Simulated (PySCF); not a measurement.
# C4H7FO2Si: what the fields show

```xyz
15

O    -2.8208    0.4082   -1.2010
C    -2.4786    0.4277   -0.0437
O    -3.3593    0.6485    0.9422
Si   -0.7032    0.1657    0.6464
C     0.3242   -0.1207   -0.9064
C     1.6280   -0.3505   -0.9683
C     2.5617   -0.4305    0.1939
F     1.9307   -0.2387    1.3982
H    -4.2554    0.7802    0.5840
H    -0.3558    1.3905    1.3667
H    -0.7716   -0.9969    1.5315
H    -0.2219   -0.0920   -1.8415
H     2.1380   -0.5048   -1.9123
H     3.0389   -1.4176    0.2413
H     3.3408    0.3389    0.1196
```

Geometry: GFN2-xTB.

Computed with CAM-B3LYP/def2-SVPD, SCF density, gas phase (PySCF 2.14.0).

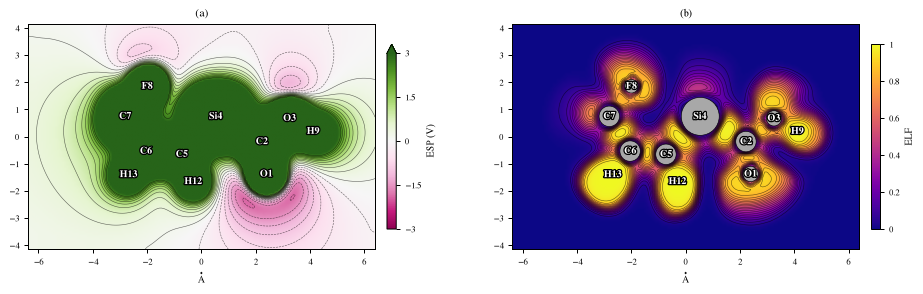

Figure 1. (a) electrostatic potential; (b) electron localisation function on the plane of atoms O1, C2 and O3. Grey discs cover the atomic cores in the ELF map.

**What do the fields say about this system?**

- The section cuts through O, C, Si, F and H sites.
- C–O (1.21 Å): the ELF peaks at about 0.85 between the atoms: a multiple bond.
- C–C (1.33 Å): the ELF peaks at about 0.95 between the atoms; a multiple bond.
- C–F (1.37 Å): the ELF peaks at about 0.85 between the atoms; a polar covalent bond.
- C–Si (1.88 Å): the ELF peaks at about 1 between the atoms: a shared electron pair.
- O–H (0.97 Å): the ELF climbs to about 1 towards the hydrogen, as it does in any bond to H; a covalent bond by its length.
- The ELF also peaks beside O1 and O3, away from the bonds: lone-pair regions.
- In this plane, outside the dense part of the molecule, the potential is most negative (−1.9 V) near O1.

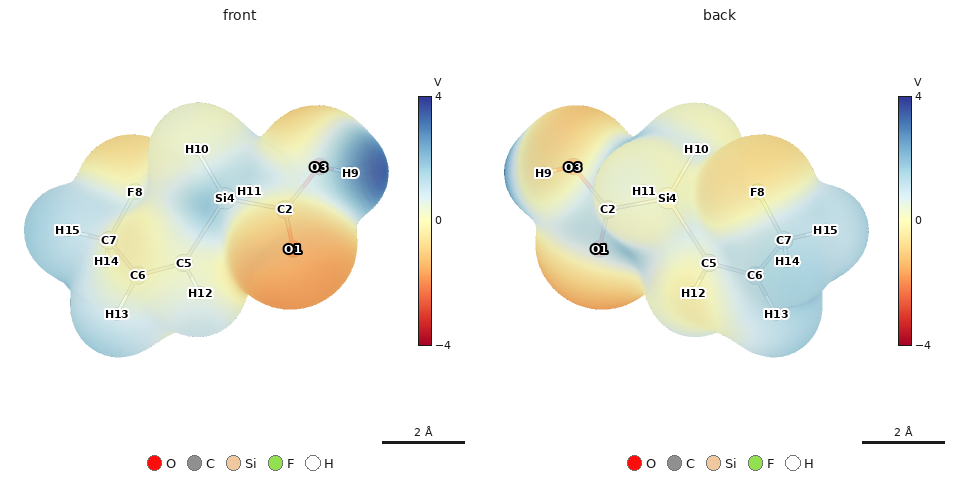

Figure 2. The electrostatic potential painted on the density surface at 0.004 e/bohr³, seen from the front and from behind; the colour scale runs from red (negative) to blue (positive).

**Describe the electrostatic potential map.**

The most negative region (about −1.7 V) lies over O1, the most positive (about +3.3 V) over H9. O1 is a likely acceptor of a hydrogen bond.

**How polar is the molecule by this calculation?**

Its dipole moment is 2.11 D.

Timing: the TDDFT CAM-B3LYP/def2-SVPD run behind this (15 atoms in its input) took 2 min (wall time) on one thread of Arm Neoverse N1, with a peak memory of 1 GiB. The host was shared, so the time is rough.
